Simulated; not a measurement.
# Pulling apart: O, between Co atomic chains, part 3 of 5

Wanted: the geometry, energy and conductance at each step of a pull.

DFT PBE, plane waves, PAW; relaxation of a junction, electrodes held but for their tips (the session's first sound run).

So far. Step 3 (The open system, displacement 0 Å): The transmission at the computed energy nearest the Fermi level is 0.303 and 1.66 for spin up and down, with 1 spin-up and 4 spin-down channels open in the lead. The lead's Hamiltonian steps by 43.6 meV, which the program calls too much for a lead. Step 4 (Relaxing the junction, displacement 0.3 Å): The largest force component on a free atom ends at 0.026 eV/Å, under the limit of 0.07.

In doubt: warnings of the run leave room for a lower electronic state, so energies may not be the lowest and differences between runs may mislead.

### 5. The open system, displacement 0.3 Å

This step: DFT PBE, plane waves, PAW; transmission of a junction between electrodes.

The transmission is computed for this geometry in the same way.

Input file input.yaml:

```yaml
crystal:
  lattice:
    - [7.0, 0.0, 0.0]
    - [0.0, 7.0, 0.0]
    - [0.0, 0.0, 27.598]
  atoms:
    - { symbol: Co, position: [0.5, 0.5, 0.0], spin: 2.04 }
    - { symbol: Co, position: [0.5, 0.5, 0.077904196], spin: 2.03 }
    - { symbol: Co, position: [0.5, 0.5, 0.155808392], spin: 2.06 }
    - { symbol: Co, position: [0.5, 0.5, 0.233712588], spin: 2.03 }
    - { symbol: Co, position: [0.5, 0.5, 0.3200483088], spin: 2.09 }
    - { symbol: Co, position: [0.5, 0.5, 0.3972616117], spin: 2.05 }
    - { symbol: O, position: [0.5, 0.5, 0.4610693909], spin: 0.27 }
    - { symbol: Co, position: [0.5, 0.5, 0.5248804633], spin: 2.05 }
    - { symbol: Co, position: [0.5, 0.5, 0.6020743256], spin: 2.09 }
    - { symbol: Co, position: [0.5, 0.5, 0.688383216], spin: 2.03 }
    - { symbol: Co, position: [0.5, 0.5, 0.766287413], spin: 2.06 }
    - { symbol: Co, position: [0.5, 0.5, 0.844191608], spin: 2.03 }
    - { symbol: Co, position: [0.5, 0.5, 0.922095804], spin: 2.04 }
magnetization:
  spin_polarized: true
kpoints:
  mp_grid: { grid: [1, 1, 4] }
scf:
  occupations: { method: fermi_dirac, width: 0.05 }
hamiltonian:
  xc: pbe
output:
  transmission:
    leads: [[12, 0]]
    e_range: [-0.5, 0.5]
    de: 0.05
    kmesh: [1, 1]
    reduced_basis: true
  write_potential: true
  write_density: true
  volumetric_format: npy
basis:
  ecutwfc: "340 eV"
```

Launch:

```console
$ dft run input.yaml --threads 8 --pin off --max-ram 16384MiB --backend cpu --events-out ev --progress --plain --runs-dir out
```

Numbers of over 12 decimals in the logs are rounded to 6 here.

What it wrote:

```text
[...]
Crystal: 13 atoms, lattice volume = 1352.302 Å³
Basis set: ecut = 340 eV, 19247 PW (Γ)
Bands: 141, of which v1, the nominal top of the filled ones, is band 105 counted from 1 (104 counted from 0)
Symmetry: 8 space group operations
[...]
k-points: 3 of 4 (time reversal used)
[...]
Starting moments: Σ|m| = 24.87 μB on 13 of 13 sites
[...]
SCF iter   1: F=—  HF=-62028.190823 eV  |F-HF|=—  |Δ(HF+E_count)|=         —  Δρ=3.51e-2 (↑3.51e-2 ↓1.43e-2)  dr2=1.76e1  dr2_m=5.41e0  M=28.806 μB ∫|m|=29.071 μB  β_m=0.30  ethr=3.10e-3  ⟨swp⟩=7.5  Hψ=3560  notcnv=0  defer=6
[...]
SCF iter  17: F=-62043.621105 eV  HF=-62043.621105 eV  |F-HF|=5.16e-9  |Δ(HF+E_count)|=   4.47e-9  Δρ=8.26e-7 (↑3.78e-7 ↓8.26e-7)  dr2=9.59e-9  dr2_m=2.01e-9  M=27.908 μB ∫|m|=28.452 μB  ethr=4.76e-11  ⟨swp⟩=11.5  Hψ=3509  notcnv=0
SCF 1 converged in 17 iterations: F = -62043.621105 eV  dr2 = 9.59e-9
[...]
transmission: 64 of 384 steps passed
transmission: 96 of 384 steps passed
[...]
transmission: 384 of 384 steps passed
Symmetry: 4 space group operations
[...]
SCF iter  13: F=-62043.683236 eV  HF=-62043.683236 eV  |F-HF|=1.45e-8  |Δ(HF+E_count)|=  7.28e-12  Δρ=9.63e-7 (↑4.36e-7 ↓9.63e-7)  dr2=1.48e-8  dr2_m=2.50e-9  M=27.902 μB ∫|m|=28.458 μB  ethr=7.07e-12  ⟨swp⟩=1.0  Hψ=2591  notcnv=0
SCF 2 converged in 13 iterations: F = -62043.683236 eV  dr2 = 1.48e-8
[...]
SCF iter   2: F=-62043.683236 eV  HF=-62043.683236 eV  |F-HF|=3.00e-9  |Δ(HF+E_count)|=  8.22e-10  Δρ=6.39e-7 (↑2.56e-7 ↓6.39e-7)  dr2=5.61e-9  dr2_m=1.73e-9  M=27.902 μB ∫|m|=28.458 μB  ethr=7.06e-12  ⟨swp⟩=8.2  Hψ=2563  notcnv=0
SCF 3 converged in 2 iterations: F = -62043.683236 eV  dr2 = 5.61e-9
transmission: 64 of 384 steps passed
transmission: 96 of 384 steps passed
[...]
transmission: 384 of 384 steps passed
[...]
SCF iter   4: F=—  HF=-62043.682644 eV  |F-HF|=—  |Δ(HF+E_count)|=   9.32e-3  Δρ=1.89e-4 (↑7.31e-5 ↓1.89e-4)  dr2=1.77e-3  dr2_m=8.75e-5  M=27.898 μB ∫|m|=28.439 μB  ethr=4.76e-7  ⟨swp⟩=1.0  Hψ=2455  notcnv=0
[...]
SCF converged after 2 iterations
[...]
Magnetization: 27.9018 μB (118.9509 up, 91.0491 down)
Absolute magnetization: 28.4588 μB (∫|ρ↑−ρ↓|, with the PAW one-centre terms)
[...]
Per-site moments (μB) at R_I (Å): [(2.044176, 0.886875), (2.018499, 0.886875), (2.072656, 0.886875), (2.049733, 0.886875), (2.097555, 0.879010), (2.058230, 0.726399), (0.292501, 0.726399), (2.058159, 0.726436), (2.097300, 0.878788), (2.049584, 0.886875), (2.072646, 0.886875), (2.018528, 0.886875), (2.044145, 0.886875)]
Free energy (F): -62043.683236 eV
[...]
Internal energy: -62043.602877 eV  (E = F + TS)
E sigma→0 (E₀):  -62043.643057 eV
Entropy (-TS):   -0.080359 eV (-6.181 meV/atom)
Fermi energy:    -2.269498 eV
[...]
--- Band table (eV; the first three rows and the last of 6) ---
  k-point 0 ↑: bands = [... 101 lower, -3.8766, -3.8714, -3.8684, -3.8005, -3.7512, -3.7512, -3.6390, -3.5461, ... 32 higher]
  k-point 1 ↑: bands = [... 101 lower, -3.8956, -3.8765, -3.8684, -3.8241, -3.8241, -3.7838, -3.6431, -3.4952, ... 32 higher]
  k-point 2 ↑: bands = [... 101 lower, -3.9242, -3.9225, -3.9204, -3.8765, -3.8684, -3.7576, -3.6589, -3.4527, ... 32 higher]
  k-point 2 ↓: bands = [... 101 lower, -1.6450, -1.6363, -1.6074, -1.5989, -1.5959, -1.5896, -1.5495, -1.5476, ... 32 higher]
--- Transmission ---
  basis      : 349 plane waves across, 32 finite elements along
  points     : 1, standing for a mesh of 1 x 1
[...]
channels       : 1.000000e0 up, 4.000000e0 down
[...]
junction   : crystal 0 to crystal 0, -0.38 to 25.07 Å
    transmission   : 2.878753e-1 up, 9.570036e-1 down
[...]
```

The job ended after 5.5 min (8 threads of Arm Neoverse V2, shared host; peak memory 3.7 GiB).

This step gave:

| Item | Value |
| --- | --- |
| energy at zero smearing | -62043.6431 eV |
| total moment | 27.90 μB |
| absolute moment | 28.46 μB |
| transmission at the energy nearest the Fermi level, spin up | 0.2879 |
| transmission at the energy nearest the Fermi level, spin down | 0.9570 |
| step of the lead's Hamiltonian | 45.5 meV |

Table of transmission by energy, zero at the Fermi level:

| energy (eV) | spin up | spin down |
| --- | --- | --- |
| -0.500 | 0.413 | 1.38 |
| -0.450 | 0.393 | 1.07 |
| -0.400 | 0.375 | 0.862 |
| -0.350 | 0.360 | 0.768 |
| -0.300 | 0.346 | 0.734 |
| -0.250 | 0.334 | 0.733 |
| -0.200 | 0.323 | 0.753 |
| -0.150 | 0.313 | 0.786 |
| -0.100 | 0.304 | 0.832 |
| -0.050 | 0.295 | 0.888 |
| 0.000 | 0.288 | 0.957 |
| 0.050 | 0.281 | 1.04 |
| 0.100 | 0.274 | 1.14 |
| 0.150 | 0.269 | 1.26 |
| 0.200 | 0.263 | 1.41 |
| 0.250 | 0.258 | 1.59 |
| 0.300 | 0.253 | 1.81 |
| 0.350 | 0.249 | 2.04 |
| 0.400 | 0.244 | 2.29 |
| 0.450 | 0.240 | 2.52 |
| 0.500 | 0.237 | 2.71 |

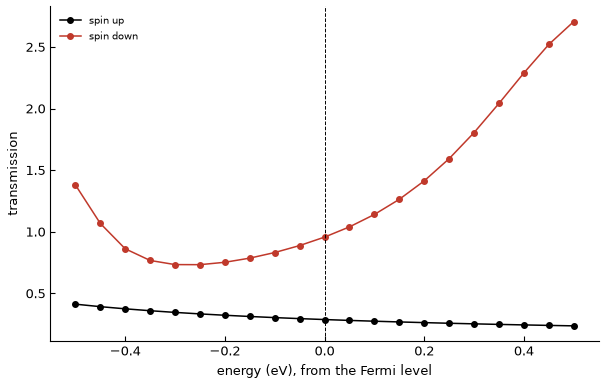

Transmission, plotted against energy.

Site moment by atom:

| atom | site moment (μB) |
| --- | --- |
| Co1 | 2.04 |
| Co2 | 2.02 |
| Co3 | 2.07 |
| Co4 | 2.05 |
| Co5 | 2.10 |
| Co6 | 2.06 |
| O7 | 0.29 |
| Co8 | 2.06 |
| Co9 | 2.10 |
| Co10 | 2.05 |
| Co11 | 2.07 |
| Co12 | 2.02 |
| Co13 | 2.04 |

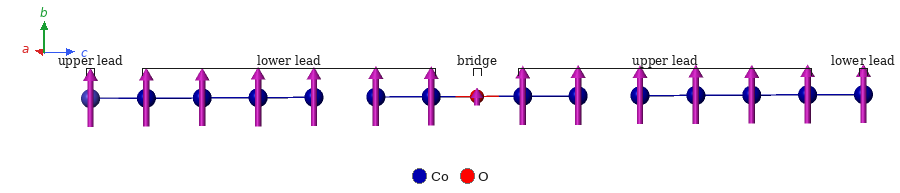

Site moment as arrows, the longest 2.10 μB. Up and down stand for the sign. Arrows give size and sign along the axis of quantisation, drawn up and down the page. Each arrow also spans its atom, so small moments look longer than they are. Some periodic images of atoms are drawn too.

The transmission at the computed energy nearest the Fermi level is 0.288 and 0.957 for spin up and down, with 1 spin-up and 4 spin-down channels open in the lead. The lead's Hamiltonian steps by 45.5 meV, which the program calls too much for a lead.

### 6. Relaxation of the scattering region, displacement 0.6 Å

This step: DFT PBE, plane waves, PAW; relaxation of a junction, electrodes held but for their tips.

The electrodes are moved to a displacement of 0.6 Å, starting from the last relaxed geometry, with the added length put in thirds behind each tip atom and into one gap between the tips; the free atoms then relax.

The cell differs from the one that the last finished run ended in (c 27.598 → 27.898 Å).

Input file input.yaml:

```yaml
crystal:
  lattice:
    - [7.0, 0.0, 0.0]
    - [0.0, 7.0, 0.0]
    - [0.0, 0.0, 27.898]
  atoms:
    - { symbol: Co, position: [0.5, 0.5, 0.0], spin: 2.04 }
    - { symbol: Co, position: [0.5, 0.5, 0.077066456], spin: 2.02 }
    - { symbol: Co, position: [0.5, 0.5, 0.154132913], spin: 2.07 }
    - { symbol: Co, position: [0.5, 0.5, 0.231199369], spin: 2.05 }
    - { symbol: Co, position: [0.5, 0.5, 0.316606682], spin: 2.09 }
    - { symbol: Co, position: [0.5, 0.5, 0.396574162], spin: 2.05 }
    - { symbol: O, position: [0.5, 0.5, 0.459695786], spin: 0.27 }
    - { symbol: Co, position: [0.5, 0.5, 0.526405155], spin: 2.05 }
    - { symbol: Co, position: [0.5, 0.5, 0.606353403], spin: 2.09 }
    - { symbol: Co, position: [0.5, 0.5, 0.691734174], spin: 2.05 }
    - { symbol: Co, position: [0.5, 0.5, 0.768800632], spin: 2.07 }
    - { symbol: Co, position: [0.5, 0.5, 0.845867087], spin: 2.02 }
    - { symbol: Co, position: [0.5, 0.5, 0.922933544], spin: 2.04 }
magnetization:
  spin_polarized: true
kpoints:
  mp_grid: { grid: [1, 1, 1] }
scf:
  occupations: { method: fermi_dirac, width: 0.1 }
hamiltonian:
  xc: pbe
relax:
  constraints: [{ sites: [0, 1, 2, 3, 9, 10, 11, 12] }]
  f_tol: 0.07
  max_steps: 30
basis:
  ecutwfc: "340 eV"
```

What it wrote:

```text
[...]
Crystal: 13 atoms, lattice volume = 1367.002 Å³
Basis set: ecut = 340 eV, 19543 PW (Γ), exchange–correlation on 90×90×360 points (8 copies of the dense FFT grid, shifted against one another)
Bands: 141, of which v1, the nominal top of the filled ones, is band 105 counted from 1 (104 counted from 0)
Symmetry: 8 space group operations
[...]
- { symbol: Co, position: [0.5, 0.5, 0.321027] }
    - { symbol: Co, position: [0.5, 0.5, 0.397960] }
    - { symbol: O, position: [0.5, 0.5, 0.461500] }
    - { symbol: Co, position: [0.5, 0.5, 0.525051] }
    - { symbol: Co, position: [0.5, 0.5, 0.601946] }
    - { symbol: Co, position: [0.5, 0.5, 0.691734] }
    - { symbol: Co, position: [0.5, 0.5, 0.768800632] }
    - { symbol: Co, position: [0.5, 0.5, 0.845867087] }
    - { symbol: Co, position: [0.5, 0.5, 0.922933544] }
[key lines of the parts left out:]
SCF converged after 6 iterations
Magnetization: 27.9450 μB (118.9725 up, 91.0275 down)
Free energy (F): -62043.764617 eV
Fermi energy:    -2.294800 eV
```

Run time: 20 s. Hardware: 8 threads; peak memory 1.3 GiB; 2.3 min of CPU time.

Relaxation path:

| step | energy less that of the first step (eV) | largest force component (eV/Å) |
| --- | --- | --- |
| 1 | 0.0000 | 0.9531 |
| 2 | -0.0413 | 0.7727 |
| 3 | -0.0934 | 0.4893 |
| 4 | -0.1001 | 0.0185 |
| 5 | -0.1001 | 0.0178 |

The run keeps the 8 symmetry operations that it works with, so distortions that break them were not tested.

The atoms that moved most (Å):

| atom | dx | dy | dz | length |
| --- | --- | --- | --- | --- |
| Co5 | 0.000 | 0.000 | 0.123 | 0.123 |
| Co9 | 0.000 | 0.000 | -0.123 | 0.123 |
| O7 | 0.000 | 0.000 | 0.050 | 0.050 |
| Co6 | 0.000 | 0.000 | 0.039 | 0.039 |
| Co8 | 0.000 | 0.000 | -0.038 | 0.038 |

The largest force component on a free atom ends at 0.018 eV/Å, under the limit of 0.07. The apex atoms end 3.55 Å apart, and their nearest bridge atoms lie at 1.77 Å (Co–O) and 1.77 Å (Co–O).

### 7. Transmission between the leads, displacement 0.6 Å

This step: DFT PBE, plane waves, PAW; transmission of a junction between electrodes.

The transmission is computed for this geometry in the same way.

Input file input.yaml:

```yaml
crystal:
  lattice:
    - [7.0, 0.0, 0.0]
    - [0.0, 7.0, 0.0]
    - [0.0, 0.0, 27.898]
  atoms:
    - { symbol: Co, position: [0.5, 0.5, 0.0], spin: 2.04 }
    - { symbol: Co, position: [0.5, 0.5, 0.077066456], spin: 2.02 }
    - { symbol: Co, position: [0.5, 0.5, 0.154132913], spin: 2.07 }
    - { symbol: Co, position: [0.5, 0.5, 0.231199369], spin: 2.05 }
    - { symbol: Co, position: [0.5, 0.5, 0.3210273653], spin: 2.11 }
    - { symbol: Co, position: [0.5, 0.5, 0.3979599582], spin: 2.07 }
    - { symbol: O, position: [0.5, 0.5, 0.4615002664], spin: 0.28 }
    - { symbol: Co, position: [0.5, 0.5, 0.5250505168], spin: 2.07 }
    - { symbol: Co, position: [0.5, 0.5, 0.6019456769], spin: 2.11 }
    - { symbol: Co, position: [0.5, 0.5, 0.691734174], spin: 2.05 }
    - { symbol: Co, position: [0.5, 0.5, 0.768800632], spin: 2.07 }
    - { symbol: Co, position: [0.5, 0.5, 0.845867087], spin: 2.02 }
    - { symbol: Co, position: [0.5, 0.5, 0.922933544], spin: 2.04 }
magnetization:
  spin_polarized: true
kpoints:
  mp_grid: { grid: [1, 1, 4] }
scf:
  occupations: { method: fermi_dirac, width: 0.05 }
hamiltonian:
  xc: pbe
output:
  transmission:
    leads: [[12, 0]]
    e_range: [-0.5, 0.5]
    de: 0.05
    kmesh: [1, 1]
    reduced_basis: true
  write_potential: true
  write_density: true
  volumetric_format: npy
basis:
  ecutwfc: "340 eV"
```

What it wrote:

```text
[...]
Crystal: 13 atoms, lattice volume = 1367.002 Å³
Basis set: ecut = 340 eV, 19543 PW (Γ)
Bands: 141, of which v1, the nominal top of the filled ones, is band 105 counted from 1 (104 counted from 0)
Symmetry: 8 space group operations
[...]
k-points: 3 of 4 (time reversal used)
[...]
k-point 2 ↓: bands = [... 101 lower, -1.6614, -1.6528, -1.6300, -1.6255, -1.6243, -1.6179, -1.6130, -1.5598, ... 32 higher]
--- Transmission ---
  basis      : 349 plane waves across, 32 finite elements along
  points     : 1, standing for a mesh of 1 x 1
[...]
channels       : 1.000000e0 up, 4.000000e0 down
[...]
junction   : crystal 0 to crystal 0, -0.38 to 25.37 Å
    transmission   : 2.648501e-1 up, 5.178939e-1 down
[...]
[key lines of the parts left out:]
SCF converged after 3 iterations
Magnetization: 27.9529 μB (118.9764 up, 91.0236 down)
Free energy (F): -62043.617427 eV
Fermi energy:    -2.282685 eV
```

It took 9.4 min on 8 threads; peak memory 3.7 GiB.

The transmission at the computed energy nearest the Fermi level is 0.265 and 0.518 for spin up and down, with 1 spin-up and 4 spin-down channels open in the lead. The lead's Hamiltonian steps by 45.3 meV, which the program calls too much for a lead.

### 8. Relaxing the junction, displacement 0.9 Å

This step: DFT PBE, plane waves, PAW; relaxation of a junction, electrodes held but for their tips.

The electrodes are moved to a displacement of 0.9 Å, starting from the last relaxed geometry, with the added length put in thirds behind each tip atom and into one gap between the tips; the free atoms then relax.

The cell differs from the one that the last finished run ended in (c 27.898 → 28.198 Å).

Input file input.yaml:

```yaml
crystal:
  lattice:
    - [7.0, 0.0, 0.0]
    - [0.0, 7.0, 0.0]
    - [0.0, 0.0, 28.198]
  atoms:
    - { symbol: Co, position: [0.5, 0.5, 0.0], spin: 2.04 }
    - { symbol: Co, position: [0.5, 0.5, 0.076246542], spin: 2.02 }
    - { symbol: Co, position: [0.5, 0.5, 0.152493085], spin: 2.07 }
    - { symbol: Co, position: [0.5, 0.5, 0.228739627], spin: 2.06 }
    - { symbol: Co, position: [0.5, 0.5, 0.317611938], spin: 2.11 }
    - { symbol: Co, position: [0.5, 0.5, 0.397272392], spin: 2.07 }
    - { symbol: O, position: [0.5, 0.5, 0.460136692], spin: 0.28 }
    - { symbol: Co, position: [0.5, 0.5, 0.526557178], spin: 2.07 }
    - { symbol: Co, position: [0.5, 0.5, 0.606180598], spin: 2.11 }
    - { symbol: Co, position: [0.5, 0.5, 0.69501383], spin: 2.06 }
    - { symbol: Co, position: [0.5, 0.5, 0.771260374], spin: 2.07 }
    - { symbol: Co, position: [0.5, 0.5, 0.847506915], spin: 2.02 }
    - { symbol: Co, position: [0.5, 0.5, 0.923753458], spin: 2.04 }
magnetization:
  spin_polarized: true
kpoints:
  mp_grid: { grid: [1, 1, 1] }
scf:
  occupations: { method: fermi_dirac, width: 0.1 }
hamiltonian:
  xc: pbe
relax:
  constraints: [{ sites: [0, 1, 2, 3, 9, 10, 11, 12] }]
  f_tol: 0.07
  max_steps: 30
basis:
  ecutwfc: "340 eV"
```

What it wrote:

```text
[...]
Crystal: 13 atoms, lattice volume = 1381.702 Å³
Basis set: ecut = 340 eV, 19729 PW (Γ), exchange–correlation on 90×90×360 points (8 copies of the dense FFT grid, shifted against one another)
Bands: 142, of which v1, the nominal top of the filled ones, is band 105 counted from 1 (104 counted from 0)
Symmetry: 8 space group operations
[...]
- { symbol: Co, position: [0.5, 0.5, 0.321317] }
    - { symbol: Co, position: [0.5, 0.5, 0.398780] }
    - { symbol: O, position: [0.5, 0.5, 0.461815] }
    - { symbol: Co, position: [0.5, 0.5, 0.524857] }
    - { symbol: Co, position: [0.5, 0.5, 0.602341] }
    - { symbol: Co, position: [0.5, 0.5, 0.695014] }
    - { symbol: Co, position: [0.5, 0.5, 0.771260374] }
    - { symbol: Co, position: [0.5, 0.5, 0.847506915] }
    - { symbol: Co, position: [0.5, 0.5, 0.923753458] }
[key lines of the parts left out:]
SCF converged after 8 iterations
Magnetization: 27.9637 μB (118.9818 up, 91.0182 down)
Free energy (F): -62043.501451 eV
Fermi energy:    -2.297919 eV
```

Elapsed: 22 s, on 8 threads; peak memory 1.3 GiB; 2.7 min of CPU time.

Step by step:

| step | energy less that of the first step (eV) | largest force component (eV/Å) |
| --- | --- | --- |
| 1 | 0.0000 | 0.8709 |
| 2 | -0.0419 | 0.7258 |
| 3 | -0.0811 | 0.3895 |
| 4 | -0.0858 | 0.0030 |
| 5 | -0.0858 | 0.0032 |

Forces are held to the 8 operations that the run works with; a distortion that breaks them can't arise in this run.

The atoms that moved most (Å):

| atom | dx | dy | dz | length |
| --- | --- | --- | --- | --- |
| Co9 | 0.000 | 0.000 | -0.108 | 0.108 |
| Co5 | 0.000 | 0.000 | 0.104 | 0.104 |
| Co8 | 0.000 | 0.000 | -0.048 | 0.048 |
| O7 | 0.000 | 0.000 | 0.047 | 0.047 |
| Co6 | 0.000 | 0.000 | 0.043 | 0.043 |

The largest force component on a free atom ends at 0.003 eV/Å, under the limit of 0.07. The apex atoms end 3.56 Å apart, and their nearest bridge atoms lie at 1.78 Å (Co–O) and 1.78 Å (Co–O).

[end of part 3 of 5]

[Logs are printed without paths, hosts, clocks, repeated set-up lines and the standing remarks that a program may print on its own settings, such as how far it seeks lower states.]

[Hosts, paths, dates, database ids (printed as entryN), source tags and the programs' standing remarks are cut or masked in the printed files.]
